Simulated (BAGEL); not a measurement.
# NH+ (SMILES [NH+]): UHF/STO-3G (density fitting with qzvpp-jkfit)

What is the vertical doublet–quartet gap of NH+ at UHF/STO-3G (density fitting with qzvpp-jkfit)? 

The results are computed with BAGEL 1.2.2.

3 further runs of the same task are left out: 3 set aside as unsound or not needed.

### Step 1. The molecule

NH+: 2 atoms, total charge +1, spin state doublet. SMILES: `[NH+]`. Geometry: relaxed at GFN2-xTB.

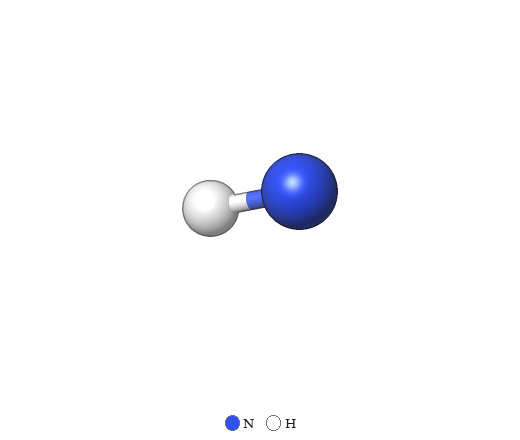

The structure, seen from a chosen angle (nitrogen blue, hydrogen white).

### Step 2. The energy at UHF/STO-3G (density fitting with qzvpp-jkfit)

calc.json

```json
{ "bagel" : [

{
  "title" : "molecule",
  "basis" : "sto-3g",
  "df_basis" : "qzvpp-jkfit",
  "angstrom" : "true",
  "geometry" : [
    { "atom" : "N", "xyz" : [       0.000000,       0.000000,       0.000000 ] },
    { "atom" : "H", "xyz" : [       0.000000,       0.000000,       1.092650 ] }
  ]
},

{
  "title" : "uhf",
  "charge" : 1,
  "nopen" : 1
},

{
  "title" : "print",
  "file" : "orbitals.molden",
  "orbitals" : "true"
}

]}
```

Launch:

```
$ BAGEL_NUM_THREADS=1 BAGEL calc.json > calc.out
```

The log of the run:

```text
* using 1 threads per process

  ===============================================================
  ===============================================================

  *** Geometry ***

  { "atom" : "N", "xyz" : [      0.000000,      0.000000,      0.000000 ] },
  { "atom" : "H", "xyz" : [      0.000000,      0.000000,      2.064809 ] },

  Number of auxiliary basis functions:       95

  Since a DF basis is specified, we compute 2- and 3-index integrals:
    o Being stored without compression. Storage requirement is 0.000 GB

  Number of basis functions:        6
  Number of electrons      :        8

    * METHOD: MOLECULE                             0.04

  *** Open-shell HF ***

  === Nuclear Repulsion ===
     3.3901436642

      * DIIS with orbital gradients will be used.

  === UHF iteration (sto-3g) ===
      0        -53.81028885          0.08891025           0.00
      1        -53.83383433          0.00938014           0.00
      2        -53.83427567          0.00108321           0.00
      3        -53.83434410          0.00005726           0.00
      4        -53.83437329          0.00001840           0.00
      5        -53.83438023          0.00000366           0.00
      6        -53.83438056          0.00000029           0.00
      7        -53.83438056          0.00000018           0.00
      8        -53.83438056          0.00000001           0.00
      9        -53.83438056          0.00000000           0.00
    * SCF iteration converged.

    * S^2 (UHF) is 0.7531

    * Permanent dipole moment:
           (    0.000000,    -0.000000,    -0.779417) a.u.

    * METHOD: UHF                                  0.06

    * METHOD: PRINT                                0.00

  ===============================================================
```

It took 0.53 s on 1 thread of Intel Xeon at 2.50GHz (Skylake/Cascade Lake), shared host; peak memory 0.081 GiB.

### Step 3. The quartet

input.json

```json
{ "bagel" : [

{
  "title" : "molecule",
  "basis" : "sto-3g",
  "df_basis" : "qzvpp-jkfit",
  "angstrom" : true,
  "geometry" : [
    { "atom" : "N", "xyz" : [       0.000000,       0.000000,       0.000000 ] },
    { "atom" : "H", "xyz" : [       0.000000,       0.000000,       1.092650 ] }
  ]
},

{
  "title" : "uhf",
  "charge" : 1,
  "nopen" : 3
},

{
  "title" : "print",
  "file" : "orbitals.molden",
  "orbitals" : true
}

]}
```

Launch:

```
$ BAGEL_NUM_THREADS=1 BAGEL input.json > input.out
```

The log of the run:

```text
* using 1 threads per process

  ===============================================================
  ===============================================================

  *** Geometry ***

  { "atom" : "N", "xyz" : [      0.000000,      0.000000,      0.000000 ] },
  { "atom" : "H", "xyz" : [      0.000000,      0.000000,      2.064809 ] },

  Number of auxiliary basis functions:       95

  Since a DF basis is specified, we compute 2- and 3-index integrals:
    o Being stored without compression. Storage requirement is 0.000 GB

  Number of basis functions:        6
  Number of electrons      :        8

    * METHOD: MOLECULE                             0.04

  *** Open-shell HF ***

  === Nuclear Repulsion ===
     3.3901436642

      * DIIS with orbital gradients will be used.

  === UHF iteration (sto-3g) ===
      0        -53.85260954          0.07020238           0.00
      1        -53.87047530          0.03341265           0.00
      2        -53.87591039          0.01947468           0.00
      3        -53.87906242          0.00200327           0.00
      4        -53.87914828          0.00036760           0.00
      5        -53.87915460          0.00020101           0.00
      6        -53.87915873          0.00000674           0.00
      7        -53.87915874          0.00000138           0.00
      8        -53.87915874          0.00000032           0.00
      9        -53.87915874          0.00000000           0.00
    * SCF iteration converged.

    * S^2 (UHF) is 3.7513

    * Permanent dipole moment:
           (    0.000000,    -0.000000,    -0.563574) a.u.

    * METHOD: UHF                                  0.07

    * METHOD: PRINT                                0.00

  ===============================================================
```

It took 0.57 s on 1 thread of Intel Xeon at 2.50GHz (Skylake/Cascade Lake), shared host; peak memory 0.081 GiB.

### Step 4. What came out

Level: UHF/STO-3G (density fitting with qzvpp-jkfit).

| quantity | value |
| --- | --- |
| doublet: total energy | -53.83438 Eh |
| doublet: ⟨S²⟩ | 0.753 |
| quartet: total energy | -53.87916 Eh |
| quartet: ⟨S²⟩ | 3.751 |
| vertical energy of the quartet above the doublet | -1.218 eV |

**Reading.** At this shape the quartet lies 1.22 eV (118 kJ/mol) below the doublet. In a minimal basis such a difference can be off by several eV, whatever the method.
